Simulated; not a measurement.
# Ta3Re: a trial structure relaxed, part 2 of 3

Where does Ta3Re go from the start given, TiAl3 (D0_22) type (I4/mmm, No. 139)?

DFT PBE, scalar-relativistic, plane waves, PAW. Earlier steps stand in the parts before.

### Step 3. Rough relaxation on the coarse mesh

Input file input.yaml:

```yaml
crystal:
  lattice:
    - [-1.9677740634, 1.9677740634, 4.3955472586]
    - [1.9677740634, -1.9677740634, 4.3955472586]
    - [1.9677740634, 1.9677740634, -4.3955472586]
  atoms:
    - { symbol: Ta, position: [0.5, 0.5, 0.0] }
    - { symbol: Ta, position: [0.25, 0.75, 0.5] }
    - { symbol: Ta, position: [0.75, 0.25, 0.5] }
    - { symbol: Re, position: [0.0, 0.0, 0.0] }
basis:
  ecutwfc: 420
kpoints:
  mp_grid: { grid: [6, 6, 6] }
hamiltonian:
  xc: pbe
scf:
  occupations: { method: gaussian, width: 0.1 }
  lower_state_search: "off"
output:
  forces: true
  stress: true
  eigenvalues: true
relax:
  adjacent_minimum: "off"
  f_tol: 0.04
  max_steps: 70
  cell: { stress_tol: 0.4 }
```

Started as:

```console
dft run input.yaml --threads 1 --pin off --max-ram 2560MiB --backend cpu --events-out ev --progress --plain --runs-dir out
```

Log:

```text
Warning: RAYON_NUM_THREADS=1 ignored (pool sized by the plan → 1); use --threads N
Engine: dft, aarch64-unknown-linux-gnu
Pseudopotentials: kind: paw
Pseudopotential: Ta, paw, valence charge 13, recommended cutoff 420 eV (normal), Ta.paw
Pseudopotential: Re, paw, valence charge 15, recommended cutoff 420 eV (normal), Re.paw
Functional definition: PBE
  parameter kappa = 0.804
  parameter beta = 0.06672455060314922
  exchange = pbe_x(kappa = kappa, mu = beta*pi^2/3)
  correlation = pbe_c(beta = beta)
Crystal: 4 atoms, lattice volume = 68.081 Å³
Basis set: ecut = 420 eV, 1363 PW (Γ), exchange–correlation on 72×72×72 points (8 copies of the dense FFT grid, shifted against one another)
Bands: 33, of which v1, the nominal top of the filled ones, is band 27 counted from 1 (26 counted from 0)
Symmetry: 16 space group operations
Space group: I4/mmm (ITA 139), of the structure as read, at distance tolerance 4.1e-5 Å
k-points: 30 of 216
Non-local potential: Ta, projectors of the file, l = 0: 3, l = 1: 2, l = 2: 2, l = 3: 1
Non-local potential: Re, projectors of the file, l = 0: 3, l = 1: 2, l = 2: 2, l = 3: 1
PAW form: soft (Blöchl's): semilocal exchange-correlation on the pseudo side does not see the compensation charge
PAW one-centre angular grid: Ta, 590 points (default); XC on 64 Gauss nodes
PAW one-centre angular grid: Re, 590 points (default); XC on 64 Gauss nodes
Initial density: superposition of atomic densities (neutral atoms: chi_scale 0, normalization atom), corrected by the library's trained network
Initial wavefunctions: pseudopotential atomic-orbital guess
Functional: x = pbe(κ = 0.804, μ = 0.2195149727645171), c = pbe(β = 0.06672455060314922)
SCF iter   1: F=—  HF=-40664.347767 eV  |F-HF|=—  |Δ(HF+E_count)|=         —  Δρ=1.05e-2  dr2=1.10e-1  ethr=1.77e-3  ⟨swp⟩=4.7  Hψ=3482  notcnv=0
preconditioner: auto → Kerker (q_TF=auto, 2.625 Å⁻¹)  [metal: Δε(μ)=0.060 eV  Ē_g=4.415 eV  σ=0.100 eV  W_gap=0.32  n_scr=14 (ndim 8)  ℏωp=21.1 eV  f_vac=0.000  D(μ)=3.90/eV (n_scr^D=36)]
SCF iter   2: F=—  HF=-40664.338599 eV  |F-HF|=—  |Δ(HF+E_count)|=   9.17e-3  Δρ=5.70e-3  dr2=2.94e-2  ethr=2.03e-4  ⟨swp⟩=1.1  Hψ=1232  notcnv=0
SCF iter   3: F=—  HF=-40664.334553 eV  |F-HF|=—  |Δ(HF+E_count)|=   4.05e-3  Δρ=6.85e-4  dr2=2.29e-4  ethr=5.45e-5  ⟨swp⟩=1.9  Hψ=1149  notcnv=0
SCF iter   4: F=—  HF=-40664.334535 eV  |F-HF|=—  |Δ(HF+E_count)|=   1.84e-5  Δρ=8.75e-5  dr2=2.74e-6  ethr=4.24e-7  ⟨swp⟩=2.0  Hψ=1642  notcnv=0
SCF iter   5: F=—  HF=-40664.334535 eV  |F-HF|=—  |Δ(HF+E_count)|=   7.28e-8  Δρ=2.16e-5  dr2=2.19e-7  ethr=5.08e-9  ⟨swp⟩=2.4  Hψ=1432  notcnv=0
SCF iter   6: F=-40664.334535 eV  HF=-40664.334535 eV  |F-HF|=3.56e-9  |Δ(HF+E_count)|=   2.61e-9  Δρ=3.79e-6  dr2=9.56e-9  ethr=1.85e-10  ⟨swp⟩=8.1  Hψ=3760  notcnv=0
SCF 1 converged in 6 iterations: F = -40664.334535 eV  dr2 = 9.56e-9
relax step   1: F+E_penalty+E_count = -40664.33453491 eV  Δ(F+E_penalty+E_count) = +0.000e0 eV  max|allowed force component| = 2.602e-18 eV/Å  Δτ_max = 0.0000 Å  P = +8.314 GPa  Ω = 68.081 Å³  (6 SCF iters, dr2 threshold 1.00e-7 eV, accepted)
Crystal: 4 atoms, lattice volume = 72.224 Å³
Basis set: ecut = 420 eV, 1387 PW (Γ), exchange–correlation on 72×72×72 points (8 copies of the dense FFT grid, shifted against one another)
Initial density: handed on by an earlier stage of this run
Initial wavefunctions: those handed on with the density
iter 1 solved again at ethr=9.18e-5 eV; its pass at ethr=3.10e-3 eV (dr2=4.96e-2 eV) is discarded
SCF iter   1: F=—  HF=-40664.495644 eV  |F-HF|=—  |Δ(HF+E_count)|=         —  Δρ=7.39e-3  dr2=4.91e-2  ethr=9.18e-5  ⟨swp⟩=1.4  Hψ=5130  notcnv=0
preconditioner: auto → Kerker (q_TF=auto, 2.599 Å⁻¹)  [metal: Δε(μ)=0.016 eV  Ē_g=4.260 eV  σ=0.100 eV  W_gap=0.09  n_scr=22 (ndim 8)  ℏωp=20.5 eV  f_vac=0.000  D(μ)=4.70/eV (n_scr^D=36)]
SCF iter   2: F=—  HF=-40664.491358 eV  |F-HF|=—  |Δ(HF+E_count)|=   4.29e-3  Δρ=4.13e-3  dr2=1.27e-2  ethr=9.10e-5  ⟨swp⟩=1.0  Hψ=991  notcnv=0
SCF iter   3: F=—  HF=-40664.489733 eV  |F-HF|=—  |Δ(HF+E_count)|=   1.62e-3  Δρ=5.15e-4  dr2=1.30e-4  ethr=2.36e-5  ⟨swp⟩=2.0  Hψ=1110  notcnv=0
SCF iter   4: F=—  HF=-40664.489737 eV  |F-HF|=—  |Δ(HF+E_count)|=   4.42e-6  Δρ=8.10e-5  dr2=3.57e-6  ethr=2.40e-7  ⟨swp⟩=2.1  Hψ=1315  notcnv=0
iter 5 did not close the SCF: its close was put off for the readings that it lacked (scf_convergence_deferred on its scf_iter line)
SCF iter   5: F=-40664.489737 eV  HF=-40664.489737 eV  |F-HF|=4.47e-8  |Δ(HF+E_count)|=   8.24e-8  Δρ=1.27e-5  dr2=1.19e-7  ethr=6.60e-9  ⟨swp⟩=2.4  Hψ=1659  notcnv=0
SCF iter   6: F=-40664.489737 eV  HF=-40664.489737 eV  |F-HF|=2.21e-9  |Δ(HF+E_count)|=   1.41e-8  Δρ=3.07e-6  dr2=6.40e-9  ethr=2.21e-10  ⟨swp⟩=2.8  Hψ=3182  notcnv=0
SCF 2 converged in 6 iterations: F = -40664.489737 eV  dr2 = 6.40e-9
relax step   2: F+E_penalty+E_count = -40664.48973693 eV  Δ(F+E_penalty+E_count) = -1.552e-1 eV  max|allowed force component| = 5.204e-18 eV/Å  Δτ_max = 0.0000 Å  P = -5.798 GPa  Ω = 72.224 Å³  energy of the carried Pulay correction = -2.213e-3 eV  (6 SCF iters, dr2 threshold 4.00e-7 eV, accepted)
Crystal: 4 atoms, lattice volume = 71.247 Å³
iter 1 solved again at ethr=2.23e-5 eV; its pass at ethr=3.10e-3 eV (dr2=1.21e-2 eV) is discarded
SCF iter   1: F=—  HF=-40664.542278 eV  |F-HF|=—  |Δ(HF+E_count)|=         —  Δρ=2.80e-3  dr2=1.12e-2  ethr=2.23e-5  ⟨swp⟩=1.2  Hψ=4806  notcnv=0
preconditioner: auto → Kerker (q_TF=auto, 2.605 Å⁻¹)  [metal: Δε(μ)=0.046 eV  Ē_g=4.333 eV  σ=0.100 eV  W_gap=0.25  n_scr=22 (ndim 8)  ℏωp=20.6 eV  f_vac=0.000  D(μ)=3.86/eV (n_scr^D=32)]
SCF iter   2: F=—  HF=-40664.541348 eV  |F-HF|=—  |Δ(HF+E_count)|=   9.30e-4  Δρ=1.42e-3  dr2=2.78e-3  ethr=2.07e-5  ⟨swp⟩=1.0  Hψ=990  notcnv=0
SCF iter   3: F=—  HF=-40664.540992 eV  |F-HF|=—  |Δ(HF+E_count)|=   3.56e-4  Δρ=1.73e-4  dr2=2.00e-5  ethr=5.14e-6  ⟨swp⟩=1.7  Hψ=1041  notcnv=0
SCF iter   4: F=—  HF=-40664.540982 eV  |F-HF|=—  |Δ(HF+E_count)|=   9.60e-6  Δρ=2.87e-5  dr2=7.41e-7  ethr=3.71e-8  ⟨swp⟩=2.0  Hψ=1316  notcnv=0
iter 5 did not close the SCF: its close was put off for the readings that it lacked (scf_convergence_deferred on its scf_iter line)
SCF iter   5: F=-40664.540982 eV  HF=-40664.540982 eV  |F-HF|=6.02e-8  |Δ(HF+E_count)|=   6.36e-8  Δρ=9.13e-6  dr2=8.29e-8  ethr=1.37e-9  ⟨swp⟩=2.2  Hψ=1280  notcnv=0
SCF iter   6: F=-40664.540982 eV  HF=-40664.540982 eV  |F-HF|=1.68e-9  |Δ(HF+E_count)|=   1.01e-8  Δρ=1.75e-6  dr2=2.86e-9  ethr=1.54e-10  ⟨swp⟩=2.6  Hψ=3026  notcnv=0
SCF 3 converged in 6 iterations: F = -40664.540982 eV  dr2 = 2.86e-9
relax step   3: F+E_penalty+E_count = -40664.54098219 eV  Δ(F+E_penalty+E_count) = -5.125e-2 eV  max|allowed force component| = 5.638e-18 eV/Å  Δτ_max = 0.0000 Å  P = -2.967 GPa  Ω = 71.247 Å³  energy of the carried Pulay correction = -1.734e-3 eV  (6 SCF iters, dr2 threshold 4.00e-7 eV, accepted)
Crystal: 4 atoms, lattice volume = 70.011 Å³
Basis set: ecut = 420 eV, 1371 PW (Γ), exchange–correlation on 72×72×72 points (8 copies of the dense FFT grid, shifted against one another)
iter 1 solved again at ethr=6.13e-5 eV; its pass at ethr=3.10e-3 eV (dr2=3.31e-2 eV) is discarded
SCF iter   1: F=—  HF=-40664.582499 eV  |F-HF|=—  |Δ(HF+E_count)|=         —  Δρ=5.40e-3  dr2=3.33e-2  ethr=6.13e-5  ⟨swp⟩=1.1  Hψ=5299  notcnv=0
preconditioner: auto → Kerker (q_TF=auto, 2.613 Å⁻¹)  [metal: Δε(μ)=0.016 eV  Ē_g=4.485 eV  σ=0.100 eV  W_gap=0.09  n_scr=22 (ndim 8)  ℏωp=20.8 eV  f_vac=0.000  D(μ)=3.36/eV (n_scr^D=32)]
SCF iter   2: F=—  HF=-40664.579315 eV  |F-HF|=—  |Δ(HF+E_count)|=   3.18e-3  Δρ=2.99e-3  dr2=9.72e-3  ethr=6.13e-5  ⟨swp⟩=1.0  Hψ=990  notcnv=0
SCF iter   3: F=—  HF=-40664.577856 eV  |F-HF|=—  |Δ(HF+E_count)|=   1.46e-3  Δρ=3.09e-4  dr2=6.25e-5  ethr=1.80e-5  ⟨swp⟩=1.8  Hψ=1120  notcnv=0
SCF iter   4: F=—  HF=-40664.577850 eV  |F-HF|=—  |Δ(HF+E_count)|=   5.49e-6  Δρ=5.23e-5  dr2=2.16e-6  ethr=1.16e-7  ⟨swp⟩=2.1  Hψ=1420  notcnv=0
iter 5 did not close the SCF: its close was put off for the readings that it lacked (scf_convergence_deferred on its scf_iter line)
SCF iter   5: F=-40664.577850 eV  HF=-40664.577850 eV  |F-HF|=7.85e-8  |Δ(HF+E_count)|=   2.82e-7  Δρ=1.29e-5  dr2=1.44e-7  ethr=4.00e-9  ⟨swp⟩=2.3  Hψ=1319  notcnv=0
SCF iter   6: F=-40664.577850 eV  HF=-40664.577850 eV  |F-HF|=2.06e-9  |Δ(HF+E_count)|=   2.89e-8  Δρ=2.84e-6  dr2=5.83e-9  ethr=2.66e-10  ⟨swp⟩=3.6  Hψ=3520  notcnv=0
SCF 4 converged in 6 iterations: F = -40664.577850 eV  dr2 = 5.83e-9
relax step   4: F+E_penalty+E_count = -40664.57785008 eV  Δ(F+E_penalty+E_count) = -3.687e-2 eV  max|allowed force component| = 4.770e-18 eV/Å  Δτ_max = 0.0000 Å  P = +1.451 GPa  Ω = 70.011 Å³  energy of the carried Pulay correction = -1.148e-3 eV  (6 SCF iters, dr2 threshold 4.00e-7 eV, accepted)
Crystal: 4 atoms, lattice volume = 70.416 Å³
iter 1 solved again at ethr=1.87e-6 eV; its pass at ethr=3.10e-3 eV (dr2=1.01e-3 eV) is discarded
SCF iter   1: F=—  HF=-40664.579850 eV  |F-HF|=—  |Δ(HF+E_count)|=         —  Δρ=7.73e-4  dr2=1.07e-3  ethr=1.87e-6  ⟨swp⟩=2.0  Hψ=4683  notcnv=0
preconditioner: auto → Kerker (q_TF=auto, 2.610 Å⁻¹)  [metal: Δε(μ)=0.037 eV  Ē_g=4.459 eV  σ=0.100 eV  W_gap=0.20  n_scr=22 (ndim 8)  ℏωp=20.8 eV  f_vac=0.000  D(μ)=3.41/eV (n_scr^D=32)]
SCF iter   2: F=—  HF=-40664.579764 eV  |F-HF|=—  |Δ(HF+E_count)|=   8.64e-5  Δρ=3.85e-4  dr2=2.65e-4  ethr=1.87e-6  ⟨swp⟩=1.0  Hψ=991  notcnv=0
SCF iter   3: F=—  HF=-40664.579732 eV  |F-HF|=—  |Δ(HF+E_count)|=   3.17e-5  Δρ=4.69e-5  dr2=3.05e-6  ethr=4.90e-7  ⟨swp⟩=1.5  Hψ=1025  notcnv=0
iter 4 did not close the SCF: its close was put off for the readings that it lacked (scf_convergence_deferred on its scf_iter line)
SCF iter   4: F=-40664.579731 eV  HF=-40664.579731 eV  |F-HF|=5.26e-8  |Δ(HF+E_count)|=   1.08e-6  Δρ=9.62e-6  dr2=8.81e-8  ethr=5.64e-9  ⟨swp⟩=2.0  Hψ=1271  notcnv=0
iter 5 did not close the SCF: its close was put off for the readings that it lacked (scf_convergence_deferred on its scf_iter line)
SCF iter   5: F=-40664.579731 eV  HF=-40664.579731 eV  |F-HF|=6.07e-9  |Δ(HF+E_count)|=   1.61e-8  Δρ=2.66e-6  dr2=7.83e-9  ethr=1.63e-10  ⟨swp⟩=2.0  Hψ=1293  notcnv=0
SCF iter   6: F=-40664.579731 eV  HF=-40664.579731 eV  |F-HF|=1.60e-10  |Δ(HF+E_count)|=   1.40e-9  Δρ=5.63e-7  dr2=3.02e-10  ethr=1.45e-11  ⟨swp⟩=1.5  Hψ=2827  notcnv=0
SCF 5 converged in 6 iterations: F = -40664.579731 eV  dr2 = 3.02e-10
relax step   5: F+E_penalty+E_count = -40664.57973088 eV  Δ(F+E_penalty+E_count) = -1.881e-3 eV  max|allowed force component| = 1.735e-18 eV/Å  Δτ_max = 0.0000 Å  P = +0.075 GPa  Ω = 70.416 Å³  energy of the carried Pulay correction = -1.355e-3 eV  (6 SCF iters, dr2 threshold 4.00e-7 eV, accepted)
Basis set: ecut = 420 eV, 1371 PW (Γ), exchange–correlation on 80×80×80 points (8 copies of the dense FFT grid, shifted against one another)
Initial wavefunctions: pseudopotential atomic-orbital guess (no wavefunctions were taken with the density)
iter 1 solved again at ethr=3.63e-8 eV; its pass at ethr=3.10e-3 eV (dr2=1.96e-5 eV) is discarded
SCF iter   1: F=—  HF=-40664.582084 eV  |F-HF|=—  |Δ(HF+E_count)|=         —  Δρ=3.75e-4  dr2=4.52e-6  ethr=3.63e-8  ⟨swp⟩=4.0  Hψ=6285  notcnv=0
preconditioner: auto → Kerker (q_TF=auto, 2.610 Å⁻¹)  [metal: Δε(μ)=0.033 eV  Ē_g=4.459 eV  σ=0.100 eV  W_gap=0.18  n_scr=22 (ndim 8)  ℏωp=20.8 eV  f_vac=0.000  D(μ)=3.39/eV (n_scr^D=32)]
SCF iter   2: F=—  HF=-40664.582190 eV  |F-HF|=—  |Δ(HF+E_count)|=   1.06e-4  Δρ=1.92e-4  dr2=1.22e-6  ethr=8.38e-9  ⟨swp⟩=1.0  Hψ=990  notcnv=0
SCF iter   3: F=—  HF=-40664.582224 eV  |F-HF|=—  |Δ(HF+E_count)|=   3.39e-5  Δρ=4.43e-6  dr2=3.52e-9  ethr=2.26e-9  ⟨swp⟩=2.1  Hψ=1547  notcnv=0
iter 4 did not close the SCF: its close was put off for the readings that it lacked (scf_convergence_deferred on its scf_iter line)
SCF iter   4: F=-40664.582224 eV  HF=-40664.582224 eV  |F-HF|=1.02e-10  |Δ(HF+E_count)|=   3.79e-9  Δρ=5.89e-7  dr2=2.08e-10  ethr=6.53e-12  ⟨swp⟩=2.0  Hψ=1768  notcnv=0
iter 5 did not close the SCF: its close was put off for the readings that it lacked (scf_convergence_deferred on its scf_iter line)
SCF iter   5: F=-40664.582224 eV  HF=-40664.582224 eV  |F-HF|=7.28e-12  |Δ(HF+E_count)|=  3.64e-11  Δρ=1.29e-7  dr2=1.03e-11  ethr=1.00e-12  ⟨swp⟩=1.2  Hψ=1006  notcnv=0
SCF iter   6: F=-40664.582224 eV  HF=-40664.582224 eV  |F-HF|=1.46e-11  |Δ(HF+E_count)|=  7.28e-12  Δρ=2.16e-8  dr2=3.09e-13  ethr=1.00e-12  ⟨swp⟩=2.0  Hψ=2356  notcnv=0
SCF 6 converged in 6 iterations: F = -40664.582224 eV  dr2 = 3.09e-13
relax step   6: F+E_penalty+E_count = -40664.58222359 eV  Δ(F+E_penalty+E_count) = -2.493e-3 eV  max|allowed force component| = 1.735e-18 eV/Å  Δτ_max = 0.0000 Å  P = +0.099 GPa  Ω = 70.416 Å³  stress off target by 2.50e-1 GPa  SCF on the basis re-selected at this cell (its energy is not comparable with the rows above)  (6 SCF iters)
basis re-selected at this cell: Δ(F+E_penalty+E_count) = -2.493e-3 eV, ΔP = +0.024 GPa vs the last step (what re-selecting the basis moved, of the pressure what is left beyond the Pulay correction that the steps carried, after the strain that the cell walked since its last selection, with what the two solves' SCF thresholds leave and, on support functions, any second-order correction that the steps lacked; it is no measure of the basis error at this ecutwfc). The dense FFT grid was sized anew with the basis: this SCF ran on 40×40×40 points, the steps before it on 36×36×36, so part of this shift can come from that change (see relax.cell in the input reference). This SCF's stress stands 2.50e-1 GPa from its target on what of the cell is left free (relax.cell.stress_tol is 4.00e-1 GPa) and its largest allowed force component is 1.73e-18 eV/Å (relax.f_tol is 4.00e-2 eV/Å): within both
SCF converged after 6 iterations
Free energy (F): -40664.582224 eV
Harris-Foulkes:  -40664.582224 eV  (|F-HF|=1.46e-11)
Internal energy: -40664.565248 eV  (E = F + TS)
E sigma→0 (E₀):  -40664.573736 eV
Entropy (-TS):   -0.016975 eV (-4.244 meV/atom)
Fermi energy:    19.474619 eV
--- Per-component energies (eV) ---
  E_band       = -427.667764
  E_kinetic    = 1635.856906
  E_local      = -2553.323555  (includes V_loc(G=0)·N_el)
  E_nonlocal   = 94.220090
  E_hartree    = 896.522179
  E_xc         = -1058.182190
  E_vxc        = -914.704465  (∫ρ·V_xc dr)
  E_paw        = -33849.246812  (= ΣΔE_a)
  E_vpaw       = -482.761473  (= ΣTr[D̂ρ^β])
  E_aug_tail   = 0.000370  (compensation charges beyond the density's cutoff)
  E_ewald      = -5830.412235
  E_smearing   = -0.016975  (= −TS)
  E_closure    = -0.000000  (closes the sum)
  Σ components = -40664.582224   (vs F -40664.582224, Δ=0.00e0)
--- Forces (eV/Å), atoms counted from 1 ---
  atom   1  Ta     0.00000000     0.00000000    -0.00000000
  atom   2  Ta     0.00000000    -0.00000000     0.00000000
  atom   3  Ta     0.00000000    -0.00000000     0.00000000
  atom   4  Re     0.00000000     0.00000000     0.00000000
  max |Σ_I F_I| component: 6.94e-18 eV/Å
--- Stress (GPa, compression-positive) ---
        0.023548       0.000000       0.000000
        0.000000       0.023548      -0.000000
       -0.000000      -0.000000       0.249765
  P = ⅓ Tr σ = 0.0990 GPa (0.990 kbar)
--- Band table (eV; the first three rows and the last of 30) ---
  k-point 0: bands = ["-60.1003", "-48.0308", "-47.8711", "-47.7029", "-21.9985", "-21.9985", "-21.9915", "-14.8626", "-14.8626", "-14.8622", "-14.5338", "-14.5338", "-14.2177", "-14.1690", "-13.8156", "-13.8156", "11.0330", "14.3880", "15.3230", "15.7346", "15.7550", "17.6079", "17.6079", "17.9288", "18.3447", "18.3447", "19.6420", "20.3139", "20.7078", "20.7078", "20.8220", "21.3227", "23.9149"]
  k-point 1: bands = ["-60.1001", "-48.0286", "-47.8513", "-47.7246", "-22.0047", "-21.9915", "-21.9899", "-14.9654", "-14.7507", "-14.5916", "-14.5765", "-14.5724", "-14.2092", "-14.1871", "-14.1348", "-13.7909", "11.8756", "15.0966", "16.0112", "16.4542", "16.5046", "16.6487", "16.9345", "18.0677", "18.5011", "19.0048", "19.1955", "19.7253", "20.2037", "20.8909", "21.4764", "22.0080", "22.9530"]
  k-point 2: bands = ["-60.0998", "-48.0250", "-47.8103", "-47.7678", "-22.0172", "-22.0027", "-21.9869", "-15.0717", "-14.7528", "-14.6535", "-14.5909", "-14.5655", "-14.2562", "-14.1984", "-14.0191", "-13.7411", "13.8825", "15.2155", "15.2305", "16.2018", "17.3003", "17.8265", "17.8431", "17.9025", "18.5164", "18.7619", "18.8542", "19.6004", "20.1358", "20.3866", "21.6391", "21.6628", "22.7112"]
  k-point 29: bands = ["-60.1003", "-48.0243", "-47.8779", "-47.7030", "-21.9992", "-21.9992", "-21.9855", "-14.9036", "-14.9036", "-14.5584", "-14.5051", "-14.4782", "-14.4782", "-14.2134", "-13.8257", "-13.8257", "13.0899", "13.4194", "14.5346", "14.7502", "15.7270", "15.7270", "16.2997", "17.1297", "18.0757", "18.8211", "21.5559", "21.5559", "23.0934", "23.0934", "23.5466", "23.6250", "23.8474"]
--- Relaxed structure (5 steps of the walk, 5 accepted, 1 SCFs on fresh bases) ---
  F+E_penalty+E_count = -40664.58222359 eV   max|allowed force component| = 1.735e-18 eV/Å   (the final SCF, on the basis selected at the relaxed cell)
  cell:  # Å, volume = 70.4165 Å³
    - [-1.9332692035576526, 1.9332692035576526, 4.710095096498463]
    - [1.9332692035576526, -1.9332692035576526, 4.710095096498463]
    - [1.9332692035576526, 1.9332692035576526, -4.710095096498463]
  atoms:
    - { symbol: Ta, position: [0.5, 0.5, -1.6185933637367088e-35] }
    - { symbol: Ta, position: [0.25000000000000006, 0.75, 0.5] }
    - { symbol: Ta, position: [0.75, 0.25000000000000006, 0.5] }
    - { symbol: Re, position: [-7.146243639731877e-37, 1.5149591960061338e-34, 1.516370662479225e-34] }
```

It took 26 s on 1 thread of Arm Neoverse V2, shared host; peak memory 0.4 GiB.

The steps of the relaxation:

| step | E - E(step 1) (eV/cell) | largest force component (eV/Å) | pressure (GPa) | volume (Å³) |
| --- | --- | --- | --- | --- |
| 1 | 0.0000 | 0.0000 | 8.31 | 68.08 |
| 2 | -0.1552 | 0.0000 | -5.80 | 72.22 |
| 3 | -0.2064 | 0.0000 | -2.97 | 71.25 |
| 4 | -0.2433 | 0.0000 | 1.45 | 70.01 |
| 5 | -0.2452 | 0.0000 | 0.07 | 70.42 |
| 6 | -0.2477 | 0.0000 | 0.10 | 70.42 |

Step 1 is the start. Step 6 repeats the geometry before it on a plane-wave basis chosen anew for that cell, so its energy need not be comparable with the rows above.

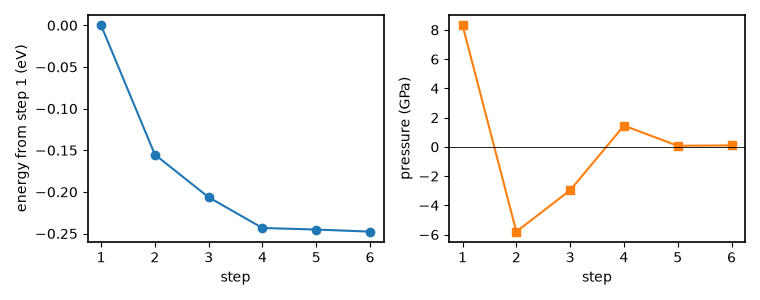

Energy and pressure along the relaxation.

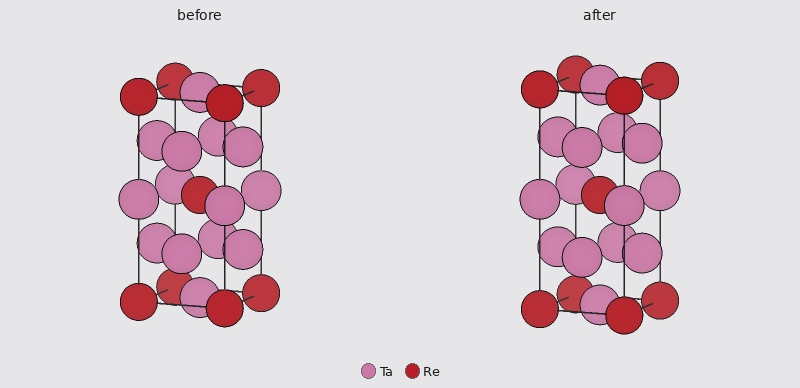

The structure before (left) and after (right) the relaxation, drawn at the same scale.

Lengths and angles in the start's conventional setting:

|  | before | after | change |
| --- | --- | --- | --- |
| a (Å) | 3.936 | 3.867 | -1.8 % |
| b (Å) | 3.936 | 3.867 | -1.8 % |
| c (Å) | 8.791 | 9.420 | +7.2 % |
| volume (Å³/atom) | 17.02 | 17.60 | +3.4 % |
| shortest distance (Å) | 2.783 | 2.734 | -1.8 % |
| space group (0.01 Å) | I4/mmm | I4/mmm | same |

The run keeps the 16 symmetry operations of the start, so it could not have lowered the symmetry.

(Part 2 of 3 ends here.)
